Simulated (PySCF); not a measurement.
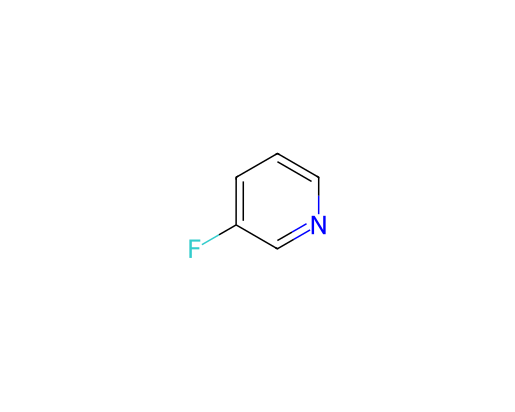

Structural formula above. The computed structure is the end point of a PBE0-D3(BJ)/def2-SVP optimisation. No frequency run is at hand to confirm it as a minimum.

What does the molecule look like in three dimensions?

Formula C₅H₄FN. As SMILES it reads `Fc1cccnc1`. Independent rings (smallest set): 1 of 6 members, 1 of them aromatic. Among its groups: C–F bond. The point group is Cs. All atoms lie on one plane. Coordination: 5 C trigonal planar; 1 N bent.

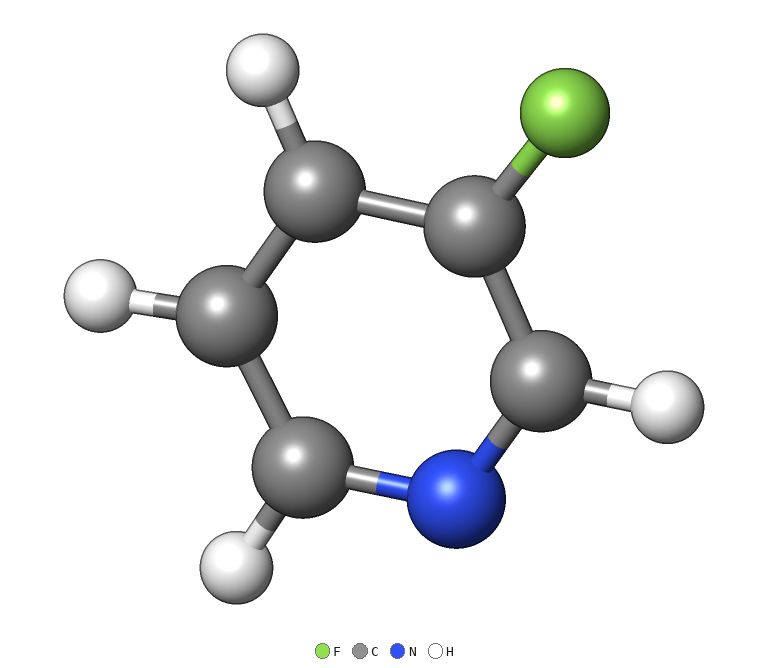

Timing: the PBE0-D3(BJ)/def2-SVP geometry optimisation behind this (11 atoms in its input) took 23 s (wall time) on one thread (processor not recorded).
